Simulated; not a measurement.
# Transmission over the surface Brillouin zone: Σ9(114) grain boundary in bcc Ta with Cu (substitutional)

Electrons pass Σ9(114) grain boundary in bcc Ta with Cu (substitutional) along the stacking direction (PBE). Each point is one wave vector in the plane, which is kept on the way through; one spin is counted, at the Fermi level. The mesh has 16 × 16 points. Spin–orbit coupling is left out. The cell repeats in the plane, so there is one such atom to every 23 Å².

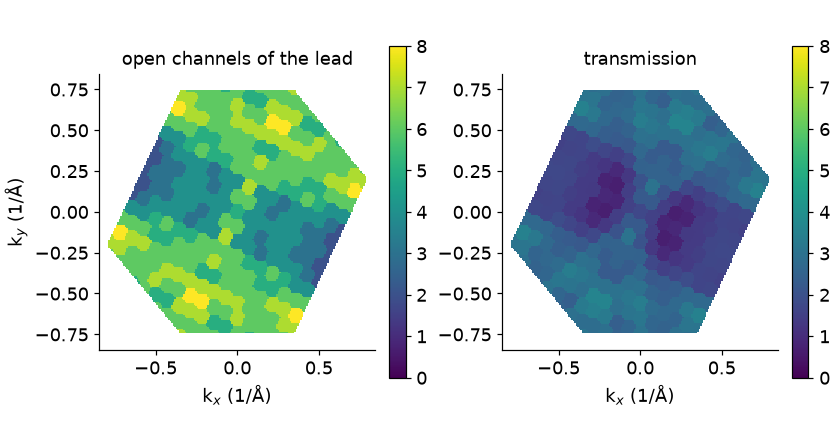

Averaged over the zone the lead offers 5.32 channels a cell and 2.3 pass, 43 %.

Unless a measurement is named, the values are calculated.

Run time: 26 min on 4 threads of Arm Neoverse V1, shared host (SCF and transmission, PBE, Ta54Cu, 55 atoms, k-mesh 6×6×1, cutoff 420 eV).
